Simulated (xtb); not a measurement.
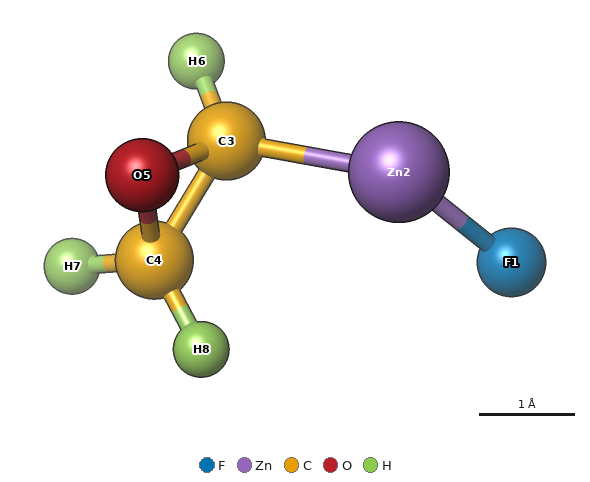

**Figure 1.** The input geometry (ball-and-stick view, seen on its broad side; atoms are numbered from 1 in the order of the input). Sticks mark near contacts. Bond lengths as drawn: C–C 1.47 Å, C–H 1.08 to 1.09 Å, C–O 1.39 to 1.40 Å, C–Zn 1.98 Å and F–Zn 1.73 Å.

Geometry relaxation of C2H3FOZn (part 1 of 4)

System: C2H3FOZn.
Method: GFN2-xTB (xtb 6.7.1 later snapshot).

## Input (input.xyz)
```
8
start
F     -2.27080    -1.55671     1.30216
Zn    -1.77723    -0.01713     0.69309
C      0.12287     0.55163     0.61521
C      0.86798    -0.28522    -0.33133
O      0.34487     0.96000    -0.69056
H      0.66636     1.11355     1.36510
H      1.95047    -0.32702    -0.26594
H      0.38525    -1.14638    -0.78309
```

## File .CHRG
```
0
```

## File .UHF
```
0
```

Launched with:
```bash
xtb input.xyz --gfn 2 -o tight > xtb.out
```

## What the program printed
```
* xtb version 6.7.1
   ID    Z sym.   atoms
    1    9 F      1
    2   30 Zn     2
    3    6 C      3, 4
    4    8 O      5
    5    1 H      6-8

           -------------------------------------------------
          |                Calculation Setup                |
           -------------------------------------------------

          program call               : xtb input.xyz --gfn 2 -o tight
          coordinate file            : input.xyz
          omp threads                :                     1

           -------------------------------------------------
          |                 G F N 2 - x T B                 |
           -------------------------------------------------

      * Hamiltonian:
        H0-scaling (s, p, d)           1.850000    2.230000    2.230000
        zeta-weighting                 0.500000
      * Dispersion:
        s8                             2.700000
        a1                             0.520000
        a2                             5.000000
        s9                             5.000000
      * Repulsion:
        kExp                           1.500000    1.000000
        rExp                           1.000000
      * Coulomb:
        alpha                          2.000000
        third order                    shell-resolved
        anisotropic                    true
        a3                             3.000000
        a5                             4.000000
        cn-shift                       1.200000
        cn-exp                         4.000000
        max-rad                        5.000000

          ...................................................
          :                      SETUP                      :
          :.................................................:
          :  # basis functions                  23          :
          :  # atomic orbitals                  23          :
          :  # shells                           13          :
          :  # electrons                        26          :
          :  max. iterations                   250          :
          :  Hamiltonian                  GFN2-xTB          :
          :  restarted?                      false          :
          :  GBSA solvation                  false          :
          :  PC potential                    false          :
          :  electronic temp.          300.0000000     K    :
          :  accuracy                    1.0000000          :
          :  -> integral cutoff          0.2500000E+02      :
          :  -> integral neglect         0.1000000E-07      :
          :  -> SCF convergence          0.1000000E-05 Eh   :
          :  -> wf. convergence          0.1000000E-03 e    :
          :  Broyden damping             0.4000000          :
          :  net charge                          0          :
          :  unpaired electrons                  0          :
          ...................................................

 iter      E             dE          RMSdq      gap      omega  full diag
   1    -15.0352130 -0.150352E+02  0.979E+00    2.88       0.0  T
   2    -14.9593510  0.758620E-01  0.733E+00    4.26       1.0  T
   3    -15.1491356 -0.189785E+00  0.444E+00    2.71       1.0  T
   4    -15.2035136 -0.543780E-01  0.171E+00    3.13       1.0  T
   5    -15.2222115 -0.186979E-01  0.461E-01    3.04       1.0  T
   6    -15.2223588 -0.147280E-03  0.264E-01    2.98       1.0  T
   7    -15.2223829 -0.241548E-04  0.109E-01    3.01       1.0  T
   8    -15.2224377 -0.547664E-04  0.282E-02    3.00       1.3  T
   9    -15.2224375  0.198832E-06  0.881E-03    3.00       4.0  T
  10    -15.2224382 -0.684102E-06  0.126E-03    3.00      28.0  T
  11    -15.2224382  0.829262E-09  0.643E-04    3.00      55.0  T
  12    -15.2224382 -0.258234E-08  0.404E-04    3.00      87.6  T

   *** convergence criteria satisfied after 12 iterations ***

         #    Occupation            Energy/Eh            Energy/eV
      -------------------------------------------------------------
         1        2.0000           -0.7629242             -20.7602
       ...           ...                  ...                  ...
         7        2.0000           -0.5442942             -14.8110
         8        2.0000           -0.5046147             -13.7313
         9        2.0000           -0.4925591             -13.4032
        10        2.0000           -0.4679431             -12.7334
        11        2.0000           -0.4559936             -12.4082
        12        2.0000           -0.4551858             -12.3862
        13        2.0000           -0.4198394             -11.4244 (HOMO)
        14                         -0.3096159              -8.4251 (LUMO)
        15                         -0.1170454              -3.1850
        16                         -0.1014009              -2.7593
        17                          0.0340242               0.9258
        18                          0.1181226               3.2143
       ...                                ...                  ...
        23                          0.4235524              11.5254
      -------------------------------------------------------------
                  HL-Gap            0.1102235 Eh            2.9993 eV
             Fermi-level           -0.3647277 Eh           -9.9247 eV

 SCC (total)                   0 d,  0 h,  0 min,  0.003 sec
 SCC setup                      ...        0 min,  0.000 sec (  2.006%)
 Dispersion                     ...        0 min,  0.000 sec (  0.973%)
 classical contributions        ...        0 min,  0.000 sec (  0.229%)
 integral evaluation            ...        0 min,  0.000 sec ( 12.081%)
 iterations                     ...        0 min,  0.002 sec ( 58.918%)
 molecular gradient             ...        0 min,  0.001 sec ( 23.354%)
 printout                       ...        0 min,  0.000 sec (  2.138%)

         :::::::::::::::::::::::::::::::::::::::::::::::::::::
         ::                     SUMMARY                     ::
         :::::::::::::::::::::::::::::::::::::::::::::::::::::
         :: total energy             -15.126534231433 Eh    ::
         :: gradient norm              0.022515466256 Eh/a0 ::
         :: HOMO-LUMO gap              2.999334211809 eV    ::
         ::.................................................::
         :: SCC energy               -15.222436894938 Eh    ::
         :: -> isotropic ES            0.090019461627 Eh    ::
         :: -> anisotropic ES          0.002718914989 Eh    ::
         :: -> anisotropic XC         -0.001166508494 Eh    ::
         :: -> dispersion             -0.003623470250 Eh    ::
         :: repulsion energy           0.095902663505 Eh    ::
         :: add. restraining           0.000000000000 Eh    ::
         :: total charge              -0.000000000000 e     ::
         :::::::::::::::::::::::::::::::::::::::::::::::::::::

      -----------------------------------------------------------
     |                   =====================                   |
     |                        A N C O P T                        |
     |                   =====================                   |
     |               Approximate Normal Coordinate               |
     |                Rational Function Optimizer                |
      -----------------------------------------------------------

          ...................................................
          :                      SETUP                      :
          :.................................................:
          :   optimization level             tight          :
          :   max. optcycles                   200          :
          :   ANC micro-cycles                  20          :
          :   degrees of freedom                18          :
          :.................................................:
          :   RF solver                   davidson          :
          :   write xtbopt.log                true          :
          :   linear?                        false          :
          :   energy convergence         0.1000000E-05 Eh   :
          :   grad. convergence          0.8000000E-03 Eh/α :
          :   maximum RF displ.          1.0000000          :
          :   Hlow (freq-cutoff)         0.1000000E-01      :
          :   Hmax (freq-cutoff)         5.0000000          :
          :   S6 in model hess.         20.0000000          :
          ...................................................

generating ANC from exact Hessian ...
Using Lindh-Hessian (1995)
 Shifting diagonal of input Hessian by    5.5103424973193824E-003
 Lowest  eigenvalues of input Hessian
    0.000000    0.000000    0.000000    0.000000    0.000000    0.000000
    0.010000    0.012956    0.030876    0.033957    0.060835    0.074850
    0.143614    0.166830    0.179301    0.208803    0.294615    0.452248
 Highest eigenvalues
    0.897252    1.072421    1.112157    1.274124    1.305907    1.918287

........................................................................
.............................. CYCLE    1 ..............................
........................................................................

 iter      E             dE          RMSdq      gap      omega  full diag
   1    -15.2224382 -0.152224E+02  0.710E-05    3.00       0.0  T
   2    -15.2224382  0.397478E-10  0.839E-05    3.00     421.3  T
   3    -15.2224382 -0.703633E-10  0.237E-05    3.00    1489.7  T
     SCC iter.                  ...        0 min,  0.000 sec
     gradient                   ...        0 min,  0.001 sec
 * total energy  :   -15.1265342 Eh     change       -0.9412204E-09 Eh
   gradient norm :     0.0225174 Eh/α   predicted     0.0000000E+00 (-100.00%)
   displ. norm   :     0.4130060 α      lambda       -0.7140012E-02
   maximum displ.:     0.3226028 α      in ANC's #4, #1, #6, ...

........................................................................
.............................. CYCLE    2 ..............................
........................................................................

 iter      E             dE          RMSdq      gap      omega  full diag
   1    -15.2238087 -0.152238E+02  0.161E+00    3.13       0.0  T
   2    -15.2233900  0.418697E-03  0.951E-01    3.21       1.0  T
   3    -15.2152604  0.812960E-02  0.972E-01    3.08       1.0  T
   4    -15.2242245 -0.896406E-02  0.472E-02    3.16       1.0  T
   5    -15.2242329 -0.839498E-05  0.256E-02    3.17       1.4  T
   6    -15.2242345 -0.162625E-05  0.123E-02    3.17       2.9  T
   7    -15.2242346 -0.107946E-06  0.138E-03    3.17      25.5  T
   8    -15.2242346 -0.156367E-07  0.298E-04    3.17     118.5  T
   9    -15.2242346 -0.839755E-10  0.139E-04    3.17     255.1  T
     SCC iter.                  ...        0 min,  0.001 sec
     gradient                   ...        0 min,  0.001 sec
 * total energy  :   -15.1312010 Eh     change       -0.4666718E-02 Eh
   gradient norm :     0.0129558 Eh/α   predicted    -0.4178955E-02 ( -10.45%)
   displ. norm   :     0.2982893 α      lambda       -0.1642081E-02
   maximum displ.:     0.2042977 α      in ANC's #1, #4, #2, ...

........................................................................
.............................. CYCLE    3 ..............................
........................................................................

 iter      E             dE          RMSdq      gap      omega  full diag
   1    -15.2238721 -0.152239E+02  0.106E+00    3.08       0.0  T
   2    -15.2229830  0.889100E-03  0.710E-01    3.17       1.0  T
   3    -15.2209113  0.207174E-02  0.692E-01    3.07       1.0  T
   4    -15.2246502 -0.373884E-02  0.503E-02    3.12       1.0  T
   5    -15.2246606 -0.103994E-04  0.239E-02    3.13       1.5  T
   6    -15.2246638 -0.320990E-05  0.903E-03    3.12       3.9  T
   7    -15.2246639 -0.121133E-06  0.820E-04    3.12      43.1  T
   8    -15.2246639 -0.216134E-08  0.227E-04    3.12     155.9  T
     SCC iter.                  ...        0 min,  0.001 sec
     gradient                   ...        0 min,  0.001 sec
 * total energy  :   -15.1321349 Eh     change       -0.9339109E-03 Eh
   gradient norm :     0.0129756 Eh/α   predicted    -0.8940954E-03 (  -4.26%)
   displ. norm   :     0.1018548 α      lambda       -0.3125801E-03
   maximum displ.:     0.0837280 α      in ANC's #1, #2, #3, ...

........................................................................
.............................. CYCLE    4 ..............................
........................................................................

 iter      E             dE          RMSdq      gap      omega  full diag
   1    -15.2258914 -0.152259E+02  0.333E-01    3.13       0.0  T
   2    -15.2258435  0.479743E-04  0.220E-01    3.14       1.0  T
   3    -15.2255561  0.287394E-03  0.209E-01    3.12       1.0  T
   4    -15.2259379 -0.381811E-03  0.193E-02    3.14       1.8  T
   5    -15.2259415 -0.364885E-05  0.263E-03    3.13      13.5  T
   6    -15.2259415 -0.553751E-08  0.145E-03    3.13      24.4  T
   7    -15.2259415 -0.468320E-08  0.227E-04    3.13     155.8  T
   8    -15.2259415 -0.101428E-09  0.553E-05    3.13     639.2  T
     SCC iter.                  ...        0 min,  0.001 sec
     gradient                   ...        0 min,  0.001 sec
 * total energy  :   -15.1323942 Eh     change       -0.2593628E-03 Eh
   gradient norm :     0.0107363 Eh/α   predicted    -0.1579103E-03 ( -39.12%)
   displ. norm   :     0.2376375 α      lambda       -0.6731311E-03
   maximum displ.:     0.1964224 α      in ANC's #1, #2, #3, ...

........................................................................
.............................. CYCLE    5 ..............................
........................................................................

 iter      E             dE          RMSdq      gap      omega  full diag
   1    -15.2281250 -0.152281E+02  0.721E-01    3.19       0.0  T
   2    -15.2280807  0.442985E-04  0.445E-01    3.20       1.0  T
   3    -15.2267194  0.136126E-02  0.385E-01    3.16       1.0  T
   4    -15.2281882 -0.146873E-02  0.395E-02    3.20       1.0  T
   5    -15.2282038 -0.156215E-04  0.684E-03    3.19       5.2  T
   6    -15.2282039 -0.123045E-06  0.343E-03    3.19      10.3  T
   7    -15.2282039 -0.120791E-07  0.521E-04    3.19      67.9  T
   8    -15.2282039 -0.201844E-09  0.239E-04    3.19     148.1  T
     SCC iter.                  ...        0 min,  0.001 sec
     gradient                   ...        0 min,  0.001 sec
 * total energy  :   -15.1328739 Eh     change       -0.4796593E-03 Eh
   gradient norm :     0.0132318 Eh/α   predicted    -0.3555697E-03 ( -25.87%)
   displ. norm   :     0.2715216 α      lambda       -0.5358530E-03
   maximum displ.:     0.2180854 α      in ANC's #1, #2, #4, ...

........................................................................
.............................. CYCLE    6 ..............................
........................................................................

 iter      E             dE          RMSdq      gap      omega  full diag
   1    -15.2288912 -0.152289E+02  0.833E-01    3.21       0.0  T
   2    -15.2288482  0.429874E-04  0.502E-01    3.23       1.0  T
   3    -15.2273266  0.152160E-02  0.398E-01    3.19       1.0  T
   4    -15.2289470 -0.162035E-02  0.304E-02    3.22       1.2  T
   5    -15.2289555 -0.850638E-05  0.508E-03    3.22       7.0  T
   6    -15.2289555 -0.944967E-08  0.283E-03    3.22      12.5  T
   7    -15.2289555 -0.211683E-07  0.413E-04    3.22      85.5  T
   8    -15.2289555 -0.140737E-09  0.177E-04    3.22     199.6  T
     SCC iter.                  ...        0 min,  0.001 sec
     gradient                   ...        0 min,  0.001 sec
 * total energy  :   -15.1333093 Eh     change       -0.4354148E-03 Eh
   gradient norm :     0.0170112 Eh/α   predicted    -0.2876794E-03 ( -33.93%)
   displ. norm   :     0.4113399 α      lambda       -0.1005364E-02
   maximum displ.:     0.2891962 α      in ANC's #1, #2, #4, ...

........................................................................
.............................. CYCLE    7 ..............................
........................................................................
```

Timing: the xtb run behind this (8 atoms in its input) took 0.05 s of wall time on one thread of Arm Neoverse V2. The host was shared, so the time is rough.
